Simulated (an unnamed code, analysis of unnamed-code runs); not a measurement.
## A defect in a sheet: Re_S (site 2) in monolayer ReS2

Question: what does Re_S (site 2) cost in monolayer ReS2, which spin state does it take, and where do its states lie against the vacuum level? Model: a cell of 48 host atoms with 1 S taken out and 1 Re put in, with vacuum above and below.

Calculated with the unnamed code; plane-wave PAW DFT, PBEsol and LDA; supercells relaxed in a periodic cell with vacuum, the primitive cell and the final single points with the Coulomb interaction cut along the normal.

### Step 1. Starting point

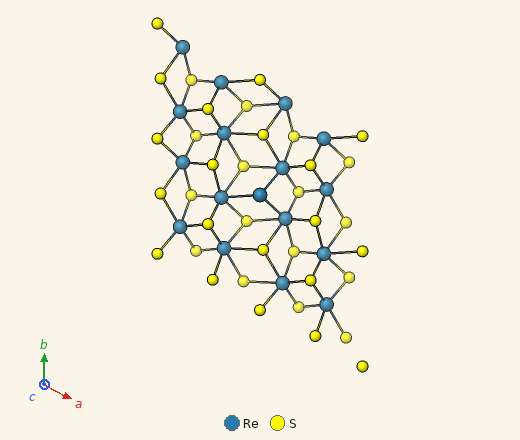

The starting structure, seen from above (rhenium blue, sulfur yellow). Bonds to atoms that aren't drawn are left out. Some periodic images of atoms are drawn too.

The cell holds 48 atoms: 17 Re and 31 S. Cell: a = 12.866 Å, b = 12.657 Å, c = 34.000 Å, α = 90.0°, β = 90.0°, γ = 118.8°. It derives from ReS2 (ReS2 monolayer (from P-1)), repeated 2×2×1. Vacuum lies along c. Nearest the centre at fractional (0.376, 0.542, 0.540): Re19 at 0.00 Å, Re37 at 2.37 Å, Re15 at 2.37 Å, Re2 at 2.49 Å, S9 at 3.03 Å, S20 at 3.09 Å, S17 at 3.11 Å, S6 at 3.14 Å.

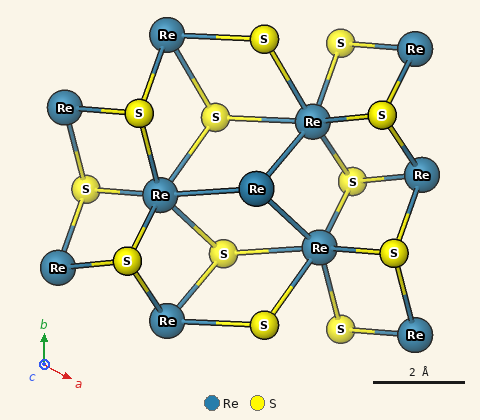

The atoms within 5 Å of the centre.

Structure file:

```xyz
48
Lattice="12.8658 0.0148 0.0000 -6.1052 11.0870 0.0000 0.0000 0.0000 34.0000" Properties=species:S:1:pos:R:3
Re    0.0047   -0.0013   16.9441
Re   -0.2627    4.8643   17.0559
Re    4.9620    2.3714   16.9854
Re    1.2129    2.4989   17.0146
S     3.0308    1.4155   15.8234
S     1.5877    4.4015   15.6554
S     4.5871    0.4689   18.3445
S     1.5087    0.6799   18.5643
S     3.1441    3.4549   18.1766
S    -0.0617    1.6293   15.2580
S    -0.1964    3.2336   18.7420
S    -1.7667    4.1831   15.4357
Re   -3.0479    5.5422   16.9441
Re   -3.3153   10.4078   17.0559
Re    1.9094    7.9149   16.9854
Re   -1.8397    8.0425   17.0146
S    -0.0218    6.9590   15.8234
S    -1.4649    9.9450   15.6554
Re    1.5345    6.0124   18.3445
S    -1.5439    6.2234   18.5643
S     0.0914    8.9984   18.1766
S    -3.1143    7.1728   15.2580
S    -3.2490    8.7771   18.7420
S    -4.8193    9.7266   15.4357
Re    6.4376    0.0061   16.9441
Re    6.1702    4.8717   17.0559
Re   11.3949    2.3789   16.9854
Re    7.6458    2.5064   17.0146
S     9.4637    1.4229   15.8234
S     8.0206    4.4090   15.6554
S    11.0201    0.4763   18.3445
S     7.9416    0.6873   18.5643
S     9.5770    3.4623   18.1766
S     6.3713    1.6368   15.2580
S     6.2365    3.2411   18.7420
S     4.6662    4.1905   15.4357
Re    3.3850    5.5496   16.9441
Re    3.1176   10.4152   17.0559
Re    8.3423    7.9224   16.9854
Re    4.5932    8.0499   17.0146
S     6.4111    6.9664   15.8234
S     4.9680    9.9525   15.6554
S     7.9674    6.0198   18.3445
S     4.8890    6.2308   18.5643
S     6.5243    9.0058   18.1766
S     3.3186    7.1803   15.2580
S     3.1839    8.7846   18.7420
S     1.6136    9.7340   15.4357
```

The cell's shortest repeat is 12.7 Å.

### Step 2. The perfect sheet

One layer is cut from the bulk crystal and relaxed, atoms and in-plane cell, with the Coulomb interaction cut along the normal so that the layer doesn't feel its images.

File cell/input.yaml:

```yaml
crystal:
  lattice:
    - [6.503301, 0.0, 0.0]
    - [-3.092483, 5.602696, 0.0]
    - [0.0, 0.0, 27.474152]
  atoms:
    - { symbol: Re, position: [0.0, 0.0, 0.4982485] }
    - { symbol: Re, position: [0.375957, 0.8767373, 0.5017269] }
    - { symbol: Re, position: [0.9747535, 0.4268633, 0.4995333] }
    - { symbol: Re, position: [0.4012023, 0.4498683, 0.5004403] }
    - { symbol: S, position: [0.5923179, 0.2553675, 0.456875] }
    - { symbol: S, position: [0.6208285, 0.7909729, 0.4508607] }
    - { symbol: S, position: [0.7550641, 0.0857218, 0.5491285] }
    - { symbol: S, position: [0.291657, 0.120858, 0.5566889] }
    - { symbol: S, position: [0.7836173, 0.6213516, 0.5431039] }
    - { symbol: S, position: [0.1274601, 0.2916393, 0.4367742] }
    - { symbol: S, position: [0.2484437, 0.5851185, 0.5632258] }
    - { symbol: S, position: [0.0842409, 0.7559072, 0.4433164] }
  periodic: [true, true, false]
basis:
  ecutwfc: 420
  xc_grid: 2
hamiltonian:
  xc: pbesol
kpoints:
  mp_grid: { grid: [6, 6, 1] }
scf:
  occupations: { method: fermi_dirac, width: 0.02 }
  max_iter: 100
relax:
  f_tol: 0.005
  max_steps: 60
  cell: {}
output:
  forces: true
checkpoint:
  write: "../cell.run"
  compress: false
  write_wavefunctions: false
  write_every: 100000
```

Run with:

```console
$ dft run input.yaml --threads 4 --pin off --max-ram 10362MiB --backend cpu --events-out ev --progress --plain --runs-dir out
```

Numbers of over 12 decimals in the logs are rounded to 6 here.

The log of the run:

```text
[... repeated set-up lines and file paths are left out, and long positions are rounded to six places ...]
Warning: crystal.periodic: the lattice vector that does not repeat stood 0.000° off the slab's normal, 27.474 Å along it as the deck builds it. [...]
crystal.periodic: the lattice vector that does not repeat stood 0.000° off the slab's normal, 27.474 Å along it as the deck builds it. [...]
Engine: dft, aarch64-unknown-linux-gnu
Pseudopotentials: kind: paw
Pseudopotential: Re, paw, valence charge 15, recommended cutoff 420 eV (normal), Re.paw
Pseudopotential: S, paw, valence charge 6, recommended cutoff 420 eV (normal), S.paw
Functional definition: PBEsol
  exchange = pbesol_x
  correlation = pbesol_c
Crystal: 12 atoms, lattice volume = 1120.346 Å³
Basis set: ecut = 420 eV, 21871 PW (Γ), exchange–correlation on 90×90×432 points (8 copies of the dense FFT grid, shifted against one another)
Bands: 66, of which v1, the nominal top of the filled ones, is band 54 counted from 1 (53 counted from 0)
Symmetry: 1 space group operations
Space group: P1 (ITA 1), of the structure as read, at distance tolerance 1.0e-4 Å
k-points: 20 of 36 (time reversal used)
Non-local potential: Re, projectors of the file, l = 0: 3, l = 1: 2, l = 2: 2, l = 3: 1
Non-local potential: S, projectors of the file, l = 0: 2, l = 1: 2, l = 2: 2
PAW form: soft (Blöchl's): semilocal exchange-correlation on the pseudo side does not see the compensation charge
PAW frozen core: Re, regenerated for the run's functional, and the local potential with it (the file was generated under x = pbe(κ = 0.804, μ = 0.219515), c = pbe(β = 0.066725))
PAW frozen core: S, regenerated for the run's functional, and the local potential with it (the file was generated under x = pbe(κ = 0.804, μ = 0.219515), c = pbe(β = 0.066725))
PAW one-centre angular grid: Re, 590 points (default); XC on 64 Gauss nodes
PAW one-centre angular grid: S, 110 points (default); XC on 64 Gauss nodes
Initial density: superposition of atomic densities (neutral atoms: chi_scale 0, normalization atom), corrected by the library's trained network
Initial wavefunctions: pseudopotential atomic-orbital guess
Functional: x = pbesol(κ = 0.804, μ = 0.123457), c = pbesol(β = 0.046)
SCF iter   1: F=—  HF=-50035.722879 eV  |F-HF|=—  |Δ(HF+E_count)|=         —  Δρ=3.47e-3  dr2=1.11e-1  ethr=1.77e-3  ⟨swp⟩=14.2  Hψ=9349  notcnv=0  defer=1
preconditioner: auto → Resta (q_TF=auto, 1.847 Å⁻¹)  ε∞=2.5  [insulator: Δε(μ)=1.441 eV  Ē_g=8.001 eV  σ=0.020 eV  W_gap=1.00  n_scr=108 (ndim 8)  ℏωp=9.7 eV  f_vac=0.776  D(μ)=0.00/eV (n_scr^D=0)  ε∞_Penn≈2.5  vacuum switching on, ρ_ref=4.6e-3 e/Å³]
[...]
basis re-selected at this cell: Δ(F+E_penalty+E_count) = +1.219e-3 eV, ΔP = -0.001 N/m vs the last step (what re-selecting the basis moved, of the pressure what is left beyond the Pulay correction that the steps carried, after the strain that the cell walked [...]
SCF converged after 8 iterations
Free energy (F): -50035.796751 eV
Harris-Foulkes:  -50035.796751 eV  (|F-HF|=5.82e-11)
Internal energy: -50035.796751 eV  (E = F + TS)
E sigma→0 (E₀):  -50035.796751 eV
Fermi energy:    -5.069645 eV
--- Per-component energies (eV) ---
  E_band       = -2676.106881
  E_kinetic    = 3026.429646
  E_local      = -195528.281386  (includes V_loc(G=0)·N_el)
  E_nonlocal   = 433.955493
  E_hartree    = 95964.896322
  E_xc         = -2375.477526
  E_vxc        = -1917.129325  (∫ρ·V_xc dr)
  E_paw        = -38796.900378  (= ΣΔE_a)
  E_vpaw       = -620.873227  (= ΣTr[D̂ρ^β])
  E_aug_tail   = -0.000283  (compensation charges beyond the density's cutoff)
  E_ewald      = 87238.152720
  E_core_change = 1.428641  (= ΣΔE_core)
  E_smearing   = -0.000000  (= −TS)
  E_closure    = -0.000000  (closes the sum)
  Σ components = -50035.796751   (vs F -50035.796751, Δ=0.00e0)
--- Forces (eV/Å), atoms counted from 1 ---
  atom   1  Re     0.00119922    -0.00142657    -0.00044845
  atom   2  Re    -0.00124973     0.00141852     0.00043558
  atom   3  Re     0.00051970     0.00177657    -0.00013354
  atom   4  Re    -0.00056636    -0.00177559     0.00013005
  atom   5  S     -0.00013559    -0.00031501     0.00024072
  atom   6  S     -0.00010903     0.00018431    -0.00010513
  atom   7  S      0.00012819    -0.00017600     0.00011719
  atom   8  S      0.00073286     0.00095387     0.00036012
  atom   9  S      0.00015251     0.00031514    -0.00023386
  atom  10  S     -0.00031742     0.00063743    -0.00038227
  atom  11  S      0.00035052    -0.00063620     0.00037500
  atom  12  S     -0.00070516    -0.00095589    -0.00035615
  max |Σ_I F_I| component: 7.46e-7 eV/Å
--- 2D stress c σ (N/m, compression-positive) ---
        0.000548       0.000485      -0.000000
        0.000485       0.000901      -0.000000
       -0.000000      -0.000000       0.000000
  P = ½ c Tr σ = 0.0007 N/m
--- Relaxed structure (6 steps of the walk, 6 accepted, 1 SCFs on fresh bases) ---
  F+E_penalty+E_count = -50035.79675087 eV   max|allowed force component| = 1.777e-3 eV/Å   (the final SCF, on the basis selected at the relaxed cell)
  cell:  # Å, volume = 1097.2078 Å³
    - [6.432911, 0.00742303, 0]
    - [-3.052616, 5.543504, 0]
    - [0, 0, 30.748301]
  atoms:
    - { symbol: Re, position: [0.000611, -0.000242, 0.444934] }
    - { symbol: Re, position: [0.375313, 0.876976, 0.448572] }
    - { symbol: Re, position: [0.973721, 0.426484, 0.446277] }
    - { symbol: Re, position: [0.402203, 0.450250, 0.447229] }
    - { symbol: S, position: [0.591932, 0.254548, 0.408487] }
    - { symbol: S, position: [0.623193, 0.793165, 0.403025] }
    - { symbol: S, position: [0.752730, 0.083570, 0.490481] }
    - { symbol: S, position: [0.292535, 0.122248, 0.497628] }
    - { symbol: S, position: [0.783992, 0.622187, 0.485020] }
    - { symbol: S, position: [0.129806, 0.293745, 0.390101] }
    - { symbol: S, position: [0.246118, 0.582990, 0.503406] }
    - { symbol: S, position: [0.083389, 0.754486, 0.395878] }
```

Elapsed: 3.5 min, on 4 threads of Arm Neoverse V2, shared host; peak memory 2.5 GiB; 14 min of CPU time.

The in-plane vectors went from 6.503 and 6.400 Å, as in the bulk, to 6.433 and 6.328 Å; the layer is 3.48 Å thick between its outer atoms.

### Step 3. Does the sheet stay flat and symmetric?

The defect-free supercell is relaxed from atoms displaced by 0.08 Å at random. A buckling or a charge-density wave of the sheet itself would otherwise be counted to the defect.

File pristine.relax/input.yaml:

```yaml
crystal:
  lattice:
    - [12.8658224024, 0.0148460685, 0.0]
    - [-6.1052316435, 11.0870076915, 0.0]
    - [0.0, 0.0, 15.0]
  atoms:
    - { symbol: Re, position: [0.0003056663, -0.0001210185, 0.496270942] }
    - { symbol: Re, position: [0.1876563712, 0.4384881917, 0.5037290373] }
    - { symbol: Re, position: [0.4868606796, 0.2132421508, 0.4990245997] }
    - { symbol: Re, position: [0.2011013142, 0.2251250051, 0.5009753714] }
[... 38 atom lines left out ...]
    - { symbol: S, position: [0.8763651967, 0.5417848147, 0.5896366278] }
    - { symbol: S, position: [0.6462672838, 0.5611240193, 0.6042878001] }
    - { symbol: S, position: [0.8919959843, 0.811093301, 0.5784418777] }
    - { symbol: S, position: [0.5649028156, 0.6468722582, 0.3838686412] }
    - { symbol: S, position: [0.6230588915, 0.7914948865, 0.6161313588] }
    - { symbol: S, position: [0.541694492, 0.8772431366, 0.3957122061] }
basis:
  ecutwfc: 420
  xc_grid: 2
hamiltonian:
  xc: pbesol
kpoints:
  mp_grid: { grid: [1, 1, 1] }
scf:
  occupations: { method: fermi_dirac, width: 0.01 }
  max_iter: 100
output:
  forces: true
relax:
  f_tol: 0.015
  max_steps: 100
  random_displacement: { amplitude: 0.08, seed: 5385 }
```

The log of the run:

```text
[...]
Crystal: 48 atoms, lattice volume = 2141.012 Å³
Basis set: ecut = 420 eV, 41821 PW (Γ), exchange–correlation on 180×180×216 points (8 copies of the dense FFT grid, shifted against one another)
Bands: 264, of which v1, the nominal top of the filled ones, is band 216 counted from 1 (215 counted from 0)
Symmetry: 1 space group operations
k-points: 1
[...]
SCF iter   1: F=—  HF=-200140.140377 eV  |F-HF|=—  |Δ(HF+E_count)|=         —  Δρ=5.19e-3  dr2=4.90e-1  ethr=1.77e-3  ⟨swp⟩=8.0  Hψ=1116  notcnv=0  defer=28
[...]
SCF iter  11: F=-200140.140173 eV  HF=-200140.140175 eV  |F-HF|=1.44e-6  |Δ(HF+E_count)|=   5.22e-7  Δρ=7.59e-6  dr2=2.97e-6  ethr=1.30e-9  ⟨swp⟩=3.0  Hψ=937  notcnv=0
SCF 1 converged in 11 iterations: F = -200140.140173 eV  dr2 = 2.97e-6
[...]
- { symbol: S, position: [0.376909, 0.041804, 0.589836] }
    - { symbol: S, position: [0.146274, 0.060583, 0.604415] }
    - { symbol: S, position: [0.392163, 0.310958, 0.578227] }
    - { symbol: S, position: [0.065284, 0.146637, 0.383457] }
    - { symbol: S, position: [0.123192, 0.291735, 0.616206] }
    - { symbol: S, position: [0.042228, 0.377761, 0.395289] }
    - { symbol: Re, position: [0.000393, 0.499667, 0.496122] }
    - { symbol: Re, position: [0.188160, 0.938704, 0.503540] }
    - { symbol: Re, position: [0.487421, 0.713483, 0.498813] }
    - { symbol: Re, position: [0.201166, 0.724837, 0.500917] }
[...]
- { symbol: Re, position: [0.500445, 0.499648, 0.496186] }
    - { symbol: Re, position: [0.688146, 0.938660, 0.503425] }
    - { symbol: Re, position: [0.987394, 0.713546, 0.498722] }
    - { symbol: Re, position: [0.701175, 0.724771, 0.500790] }
[...]
- { symbol: S, position: [0.892123, 0.810921, 0.578048] }
    - { symbol: S, position: [0.564948, 0.646407, 0.383446] }
    - { symbol: S, position: [0.623575, 0.791871, 0.616146] }
    - { symbol: S, position: [0.542157, 0.877671, 0.395243] }
[key lines of the parts left out:]
SCF converged after 5 iterations
Free energy (F): -200142.623736 eV
Fermi energy:    1.552364 eV
```

The job ended after 46 s (4 threads; peak memory 2.1 GiB).

At the zone centre alone the symmetric supercell lies within 12 meV an atom of the primitive cell's dense mesh.

It ends 0.007 eV below the symmetric cell, so the symmetric sheet is kept as the host.

### Step 4. Band edges against the vacuum level

With the interaction cut along the normal, the potential far from the sheet is the zero of energy, so band edges and defect states of different cells share one scale, as long as a cell has no dipole along the normal.

File host/input.yaml:

```yaml
crystal:
  lattice:
    - [6.4329112012, 0.0074230342, 0.0]
    - [-3.0526158217, 5.5435038458, 0.0]
    - [0.0, 0.0, 34.0]
  atoms:
    - { symbol: Re, position: [0.0006113326, -0.0002420369, 0.4983548273] }
    - { symbol: Re, position: [0.3753127425, 0.8769763834, 0.5016451635] }
    - { symbol: Re, position: [0.9737213592, 0.4264843017, 0.4995696763] }
    - { symbol: Re, position: [0.4022026283, 0.4502500103, 0.5004303109] }
    - { symbol: S, position: [0.5919317264, 0.2545476899, 0.4653932522] }
    - { symbol: S, position: [0.6231931833, 0.7931645188, 0.4604543612] }
    - { symbol: S, position: [0.7527303935, 0.0835696294, 0.5395455711] }
    - { symbol: S, position: [0.2925345675, 0.1222480386, 0.5460093236] }
    - { symbol: S, position: [0.7839919686, 0.6221866021, 0.5346067107] }
    - { symbol: S, position: [0.1298056312, 0.2937445164, 0.448765577] }
    - { symbol: S, position: [0.246117783, 0.582989773, 0.551234423] }
    - { symbol: S, position: [0.083388984, 0.7544862733, 0.4539906792] }
  periodic: [true, true, false]
basis:
  ecutwfc: 420
  xc_grid: 2
hamiltonian:
  xc: pbesol
kpoints:
  mp_grid: { grid: [2, 2, 1] }
  band_path: { path: [VBM, CBM], npoints: 1 }
scf:
  occupations: { method: fixed }
  max_iter: 100
output:
  forces: true
  eigenvalues: true
  write_potential: true
  volumetric_format: npy
```

The log of the run:

```text
[...]
Warning: the atoms were moved onto the symmetric positions of the space group found under crystal.symmetry.tolerance 1.0e-5 (fractional; [...]
[...]
Crystal: 12 atoms, lattice volume = 1213.240 Å³
Basis set: ecut = 420 eV, 23739 PW (Γ), exchange–correlation on 90×90×480 points (8 copies of the dense FFT grid, shifted against one another)
Bands: 66, of which v1, the nominal top of the filled ones, is band 54 counted from 1 (53 counted from 0)
Symmetry: 2 space group operations
[...]
k-points: 4
[...]
SCF iter   1: F=—  HF=-50035.641042 eV  |F-HF|=—  |Δ(HF+E_count)|=         —  Δρ=3.41e-3  dr2=1.05e-1  ethr=1.77e-3  ⟨swp⟩=7.5  Hψ=1425  notcnv=0  defer=37
[...]
SCF iter  10: F=-50035.654347 eV  HF=-50035.654347 eV  |F-HF|=1.01e-8  |Δ(HF+E_count)|=   2.73e-8  Δρ=5.97e-7  dr2=5.62e-9  ethr=9.26e-11  ⟨swp⟩=33.0  Hψ=3354  notcnv=0
SCF 1 converged in 10 iterations: F = -50035.654347 eV  dr2 = 5.62e-9
[...]
NSCF: frozen V_eff on 20 k-points
[...]
SCF converged after 10 iterations
Free energy (F): -50035.654347 eV
[...]
Internal energy: -50035.654347 eV  (E = F + TS)
E sigma→0 (E₀):  -50035.654347 eV
Fermi energy:    -5.829276 eV
[...]
--- Forces (eV/Å), atoms counted from 1 ---
  atom   1  Re    -0.00706832    -0.05784101     0.00696721
  atom   2  Re     0.00706832     0.05784101    -0.00696721
  atom   3  Re     0.01525083     0.06579760    -0.02168929
  atom   4  Re    -0.01525083    -0.06579760     0.02168929
  atom   5  S      0.00659948     0.00148650     0.00812044
  atom   6  S     -0.00202809     0.02975275    -0.07194654
  atom   7  S      0.00202809    -0.02975275     0.07194654
  atom   8  S      0.03349038    -0.04606567     0.05367078
  atom   9  S     -0.00659948    -0.00148650    -0.00812044
  atom  10  S      0.00856885    -0.02750373    -0.08405310
  atom  11  S     -0.00856885     0.02750373     0.08405310
  atom  12  S     -0.03349038     0.04606567    -0.05367078
  max |Σ_I F_I| component: 0.00e0 eV/Å
--- Band table (eV) ---
[...]
[... further k-points left out ...]
```

It took 66 s on 4 threads; peak memory 2.4 GiB.

The band edges were searched for over the zone, on the density of this mesh. The valence top lies 5.81 eV and the conduction bottom 4.35 eV below the vacuum level: a gap of 1.46 eV.

[end of part 1 of 3]

[Logs are printed without paths, hosts, clocks, repeated set-up lines and the standing remarks that a program may print on its own settings, such as how far it seeks lower states.]

[Hosts, paths, dates, database ids (printed as entryN), source tags and the programs' standing remarks are cut or masked in the printed files.]

[Maps of the electrostatic potential energy from the unnamed code leave out the sawtooth potential of an applied field or a dipole correction, so their vacuum need not be flat.]
